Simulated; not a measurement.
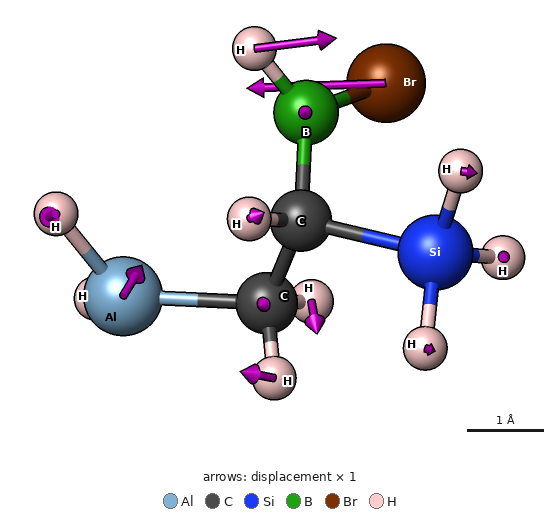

A relaxation of C2H9AlBBrSi. The starting structure is drawn; purple arrows show the displacements, at their true length. The two geometries are superimposed by the best rigid fit.

A ball-and-stick model, seen at a tilt.

The run was meant to prepare an end point of a later path (hydrogen shift) calculation, from a guessed geometry; whether the relaxed structure still is that end point isn't judged here.

Theory: UKS PBE/def2-SVP.

The input:
```yaml
crystal:
  periodic: [false, false, false]
  atoms:
    - { symbol: Al, position_ang: [-2.2187, -1.2866, 0.604] }
    - { symbol: C, position_ang: [-0.382, -1.0472, -0.074] }
    - { symbol: C, position_ang: [0.2632, 0.2686, 0.3462] }
    - { symbol: Si, position_ang: [2.2083, 0.2207, -0.0179] }
    - { symbol: B, position_ang: [-0.3357, 1.5445, -0.3745] }
    - { symbol: Br, position_ang: [-0.4147, 1.7277, -2.3559] }
    - { symbol: H, position_ang: [-2.7533, -0.1662, 1.6612] }
    - { symbol: H, position_ang: [-3.3353, -1.6704, -0.4752] }
    - { symbol: H, position_ang: [-0.3695, -1.1302, -1.1375] }
    - { symbol: H, position_ang: [0.1768, -1.9065, 0.3787] }
    - { symbol: H, position_ang: [0.1798, 0.389, 1.4802] }
    - { symbol: H, position_ang: [2.3595, 0.0379, -1.4424] }
    - { symbol: H, position_ang: [2.7165, 1.4915, 0.405] }
    - { symbol: H, position_ang: [2.7186, -0.9047, 0.7249] }
    - { symbol: H, position_ang: [-0.8354, 2.3814, 0.3065] }
magnetization:
  spin_polarized: true
basis:
  gaussian: { orbitals: def2-SVP }
hamiltonian:
  xc: pbe
relax:
  f_tol: 0.02
  max_steps: 50
```

Launched with:
```bash
dft run input.yaml --threads 4 --pin off --max-ram 5120MiB --backend cpu --events-out ev --progress --plain --runs-dir out
```

Q: Which element moves most?

A: Bromine: up to 1.87 Å, against 1.15 Å for hydrogen.

Q: What did the optimiser do to the structure, and how much energy did it gain?

A: The atom that moves furthest after the best rigid fit is Br6 (1.87 Å). Largest moves by element: Br 1.87 Å, H 1.15 Å, Al 0.69 Å, C 0.23 Å, B 0.19 Å, Si 0.08 Å. Among the contacts that change: Al1–Br6 4.594 → 2.741 Å, Si4–H13 1.432 → 1.506 Å, Si4–H12 1.444 → 1.505 Å, C2–H9 1.067 → 1.115 Å. New bonds form: Al1–Br6 (4.59 → 2.74 Å). Bond angles that change, for instance: C3–B5–H15 117.7° → 127.5°, Al1–C2–H10 103.4° → 111.7°, H7–Al1–H8 111.9° → 119.9°. Among other motions, torsion angles change about C3–B5 by about 60°, C2–C3 by about 30°. Over 19 accepted moves (21 points after the start) the energy falls by 1.194 eV. Largest force component: 2.2 eV/Å at the start, 0.018 eV/Å at the end. The line search rejected the trial steps at points 15, 20 of the run, counted from 0. The run took 2.8 min on 4 threads of Arm Neoverse N1, with other jobs on the host, peak memory 0.3 GiB.
